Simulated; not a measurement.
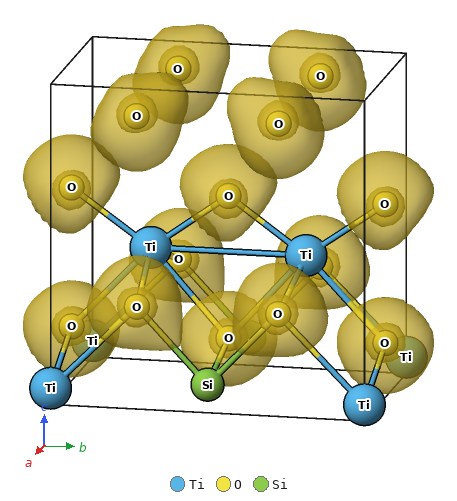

The picture shows: Ti$_{3}$SiO$_{8}$. Isosurface of the electron localisation function at 0.7 (yellow), seen slightly off an axis. Core shells and regions of very low density are left out. Sticks mark near contacts.

Space group Pmm2; a cell that goes back to a database of computed crystals (as listed there, or changed since), not necessarily the ambient phase; started from the tetragonal host prototype, which need not be the ambient phase; not relaxed (largest force 0.5 eV/Å); computed pressure about −2 GPa in this cell; computed without spin polarisation.

Theory: DFT, PBE0, plane waves, PAW.

Core electrons are frozen (PAW), and the valence fields are smoothed inside the atomic spheres.

Identify the bonds, lone pairs and shells in this picture.

At this value the surface marks out five regions on O in which the atom's valence shell and bonds are merged and three regions wrapped around O (the valence shell of each), counted in one cell of 12 atoms. Any copies at cell faces, edges or corners count once. Profiles from the grid: Si–O (1.69 Å): the ELF peaks at about 0.85 between the atoms. Ti–O (1.79 Å): the ELF peaks at about 0.80 in the valence shell of O, 0.6 Å from its nucleus, and is about 0.30 at the midpoint; no localised pair shows between them.

Run time: the PBE0 single point behind this (12 atoms in its input) took 80 s of wall time on one NVIDIA H100 GPU, with 2 threads of AMD EPYC 7R13 (Zen 3). The machine was shared, so the time is rough. The program was a development build.
